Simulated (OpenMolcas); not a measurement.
# NH: excited-state calculation (part 1 of 2)

NH (imidogen), multiplicity 3, computed with CASPT2/aug-cc-pVDZ, PCM solvent benzene (OpenMolcas 26.06).

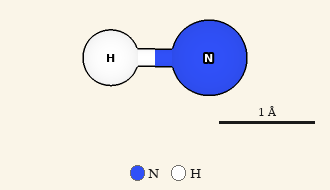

The input geometry (ball-and-stick view, seen on its broad side). Bond lengths as drawn: H–N 1.04 Å.

Input file
```
* HN CASPT2
&GATEWAY
Coord
coord.xyz
Basis
aug-cc-pVDZ
Group
NoSym
RF-Input
PCM-Model
Solvent=benzene
End of RF-Input
&SEWARD
&RASSCF
FileOrb
$CurrDir/step2.RasOrb
Spin
3
Nactel
6 0 0
Inactive
1
Ras2
5
CIRoot
2 2 1
OrbListing
Nothing
OrbAppear
Compact
RFRoot
1
&CASPT2
Multistate
all
IPEA
0.15
Imaginary
0.3
RFPert
```

File coord.xyz
```
2

N      0.000000     0.000000     0.000000
H      0.000000     0.000000     1.036210
```

Machine: 1 thread of Intel Xeon (Granite Rapids), 64 GiB of memory available, shared host.

Run as:
```bash
export MOLCAS_MEM=1860
pymolcas step8.input > step8.log
```

What the program printed
```
--- Start Module: gateway ---

                                              &GATEWAY

                       available to each process: 1.9 GB of memory, 1 thread

++    Symmetry information:
      ---------------------

                    Character Table for C1

                             E
                    a        1  x, y, xy, Rz, z, xz, Ry, yz, Rx, I
--

++    Basis set information:
      ----------------------

      Basis set label: N.AUG-CC-PVDZ.........

      Electronic valence basis set:
      ------------------
      Associated Effective Charge   7.000000 au
      Associated Actual Charge      7.000000 au
      Nuclear Model: Point charge

      Shell  nPrim  nBasis  Cartesian Spherical Contaminant
         s      10       4        X
         p       5       3        X
         d       2       2                 X

      Basis set label: H.AUG-CC-PVDZ.........

      Electronic valence basis set:
      ------------------
      Associated Effective Charge   1.000000 au
      Associated Actual Charge      1.000000 au
      Nuclear Model: Point charge

      Shell  nPrim  nBasis  Cartesian Spherical Contaminant
         s       5       3        X
         p       2       2        X
--

++    Molecular structure info:
      -------------------------

                    ************************************************
                    **** Cartesian Coordinates / bohr, angstrom ****
                    ************************************************

     Center  Label                x              y              z                     x              y              z
        1      N1               0.000000       0.000000       0.000000              0.000000       0.000000       0.000000
        2      H2               0.000000       0.000000       1.958153              0.000000       0.000000       1.036210
--

            Nuclear Potential Energy              3.57479707 au

--- Stop Module: gateway /rc=_RC_ALL_IS_WELL_ ---

--- Start Module: seward ---

                                              &SEWARD

                       available to each process: 1.9 GB of memory, 1 thread

               SEWARD will generate:
                  Multipole Moment integrals up to order  2
                  Kinetic Energy integrals
                  Nuclear Attraction integrals (point charge)
                  One-Electron Hamiltonian integrals
                  Velocity integrals
                  Reaction Field integrals (PCM)
                  Orbital angular momentum around (  0.0000   0.0000   0.1315 )
                  Velocity quadrupole around (  0.0000   0.0000   0.1315 )
                  Two-Electron Repulsion integrals

                   Integrals are discarded if absolute value <: 1.00E-14
                   Integral cutoff threshold is set to       <: 1.00E-16

            Nuclear Potential Energy              3.57479707 au

      Basis set specifications :
      Symmetry species         a
      Basis functions           32

--- Stop Module: seward /rc=_RC_ALL_IS_WELL_ ---

--- Start Module: rasscf ---

                                              &RASSCF

                       available to each process: 1.9 GB of memory, 1 thread

      Header of the ONEINT file:
      --------------------------

      OrdInt status: non-squared

      Cartesian coordinates in angstrom:
      -----------------------------------------------------
      No.  Label        X            Y            Z
      -----------------------------------------------------
       1   N1         0.00000000   0.00000000   0.00000000
       2   H2         0.00000000   0.00000000   1.03621000
      -----------------------------------------------------
      Nuclear repulsion energy =    3.57479707

++    Wave function specifications:
      -----------------------------

      Number of closed shell electrons           2
      Number of electrons in active shells       6
      Max number of holes in RAS1 space          0
      Max nr of electrons in RAS3 space          0
      Number of inactive orbitals                1
      Number of active orbitals                  5
      Number of secondary orbitals              26
      Spin quantum number                      1.0
      State symmetry                             1
--

++    Orbital specifications:
      -----------------------

      Symmetry species                           1
                                                 a
      Frozen orbitals                            0
      Inactive orbitals                          1
      Active orbitals                            5
      RAS1 orbitals                              0
      RAS2 orbitals                              5
      RAS3 orbitals                              0
      Secondary orbitals                        26
      Deleted orbitals                           0
      Number of basis functions                 32
--

++    CI expansion specifications:
      ----------------------------

      Number of CSFs                            45
      Number of determinants                    50
      Number of root(s) required                 2
      Root chosen for geometry opt.              2
      CI roots used                              1     2
      weights                                0.500 0.500
      highest root included in the CI            2
      max. size of the explicit Hamiltonian     45
--

++    Optimization specifications:
      ----------------------------

      RASSCF algorithm: Conventional
      Maximum number of macro iterations       200
      Maximum number of SX iterations          100
      Threshold for RASSCF energy            1.000E-08
      Threshold for max MO rotation          1.000E-01
      Threshold for max BLB element          1.000E-04
      Level shift parameter                  5.000E-01
      Make Quasi-Newton update

      Polarizable Continuum Model (PCM) activated
      Solvent: benzene
      Version: Dielectric
      Average area for surface element on the cavity boundary: 0.4000 angstrom^2
      Minimum radius for added spheres: 0.2000 angstrom
      Calculation type: equilibrium

      Reaction field from state:            1
--

      The MO-coefficients are taken from the file:
      step2.RasOrb
      Title: RASSCF average (pseudo-natural) orbitals

      Total molecular charge    0.00

      ************************************************************************************************************************
      *                                            Wave function control section                                             *
      ************************************************************************************************************************

                                         RASSCF iterations: Energy and convergence statistics
                                         ----------------------------------------------------

          iter iter root      energy       change     param      element    value   shift minimum  type update hh:mm:ss
 Nr of preliminary CI iterations:   1
        1   1    5    0   -54.91528908    0.00E+00  -2.76E-03    3  20 1 -4.60E-03*  0.28   0.00    SX    NO    0:00:00
        2   1    5    0   -54.91535220   -6.31E-05*  1.92E-03    3  27 1 -1.47E-03*  0.28   0.00    SX    NO    0:00:00
        3   1    4    0   -54.91536220   -1.00E-05*  1.28E-03    3  14 1 -6.27E-04*  0.28   0.00    SX    NO    0:00:00
        4   1    4    0   -54.91536427   -2.07E-06*  8.09E-04    3  14 1 -2.83E-04*  0.28   0.00    SX    NO    0:00:00
        5   1    4    0   -54.91536481   -5.49E-07*  1.21E-03    3  14 1 -1.36E-04*  0.28   2.50    LS   YES    0:00:00
        6   1    4    0   -54.91536483   -1.99E-08*  7.13E-04    4  13 1  9.98E-05   0.28   0.41    LS   YES    0:00:00
        7   1    4    0   -54.91536498   -1.50E-07* -6.31E-04    2  14 1 -5.99E-05   0.28   0.85    QN   YES    0:00:00
        8   1    4    0   -54.91536504   -5.93E-08* -9.44E-04    4  13 1  3.04E-05   0.28   2.50    LS   YES    0:00:00
        9   1    4    0   -54.91536491    1.31E-07* -6.00E-04    3  14 1  1.10E-04*  0.28   0.09    LS   YES    0:00:00
       10   1    4    0   -54.91536506   -1.47E-07* -2.11E-04    4  13 1  5.36E-05   0.28   1.15    QN   YES    0:00:00
       11   1    4    0   -54.91536511   -4.76E-08*  1.00E-04    4  13 1  1.90E-05   0.28   1.04    QN   YES    0:00:00
       12   1    3    0   -54.91536514   -3.05E-08*  1.25E-04    4  21 1 -1.18E-05   0.28   1.02    QN   YES    0:00:00
       13   1    3    0   -54.91536516   -1.91E-08*  6.98E-05    4  21 1 -1.18E-05   0.28   1.01    QN   YES    0:00:00
       14   1    3    0   -54.91536516   -5.92E-09  -9.26E-05    4  21 1 -1.18E-05   0.28   1.03    QN   YES    0:00:00
      Convergence after 14 iterations
       15   1    3    0   -54.91536517   -3.32E-09  -9.26E-05    4  21 1 -1.18E-05   0.28   1.03    QN   YES    0:00:00

      ************************************************************************************************************************
                                                      Wave function printout:
                       occupation of active orbitals, and spin coupling of open shells (u,d: Spin up or down)
      ************************************************************************************************************************

      Note: transformation to natural orbitals
      has been made, which may change the order of the CSFs.

      printout of CI-coefficients larger than  0.05 for root  1
      energy=     -54.989191
      conf/sym  11111     Coeff  Weight
             1  22uu0  -0.99217 0.98441
             9  u2duu  -0.05195 0.00270
            30  20uu2   0.07208 0.00520
            32  uduu2  -0.05569 0.00310

      printout of CI-coefficients larger than  0.05 for root  2
      energy=     -54.841539
      conf/sym  11111     Coeff  Weight
             3  2u2u0  -0.99432 0.98868
            11  ud2uu   0.06074 0.00369
            22  uu2du   0.05491 0.00301
            40  0u2u2   0.05135 0.00264

      Natural orbitals and occupation numbers for root  1
      sym 1:   1.996904   1.977027   1.000000   1.000000   0.026069

      Natural orbitals and occupation numbers for root  2
      sym 1:   1.986352   0.999087   1.999335   1.000000   0.015225

      ************************************************************************************************************************
      *                                                    Final results                                                     *
      ************************************************************************************************************************

++    Final optimization conditions:
      ------------------------------

      Average CI energy                             -54.91536517
      RASSCF energy for state  2                    -54.84153923
      Super-CI energy                                -0.00000000
      RASSCF energy change                           -0.00000000
      Max change in MO coefficients               1.921E-04
      Max non-diagonal density matrix element    -9.258E-05
      Maximum BLB matrix element                 -1.178E-05
      (orbital pair   4,  21 in symmetry   1)
      Norm of electronic gradient            1.021E+00
--

      Final state energy(ies):
      ------------------------

::    RASSCF root number  1 Total energy:    -54.98919111
::    RASSCF root number  2 Total energy:    -54.84153923
      Von Neumann Entropy (Root   1) =  1.10032

      Mulliken population analysis for root number:  1
      -----------------------------------------------

++    Molecular charges:
      ------------------

      Mulliken charges per centre
      ---------------------------

                N1      H2
      Total    7.0960  0.9040

      N-E     -0.0960  0.0960

      Total electronic charge=    8.000000

      Total            charge=   -0.000000
--

      Expectation values of various properties for root number:  1
      -----------------------------------------------------------

++    Molecular properties:
      ---------------------

      Charge (e):
                      =   -0.0000
      Dipole Moment (debye):
      Origin of the operator (angstrom)=    0.0000    0.0000    0.0696
                   X=  6.6863E-05               Y= -6.2053E-05               Z=  1.7501E+00           Total=  1.7501E+00
      Quadrupole Moment (debye*angstrom):
      Origin of the operator (angstrom)=    0.0000    0.0000    0.0696
                  XX= -6.4754E+00              XY=  2.5784E-02              XZ=  2.0843E-05              YY= -6.3081E+00
                  YZ= -2.1469E-05              ZZ= -5.6495E+00
      In traceless form (debye*angstrom)
                  XX= -4.9662E-01              XY=  3.8676E-02              XZ=  3.1265E-05              YY= -2.4564E-01
                  YZ= -3.2203E-05              ZZ=  7.4226E-01
--
```

Timing: the OpenMolcas run behind this (2 atoms in its input) took 2.2 s of wall time on one thread of Intel Xeon 6975P-C (Granite Rapids). The machine was shared with other jobs, which can slow a run.
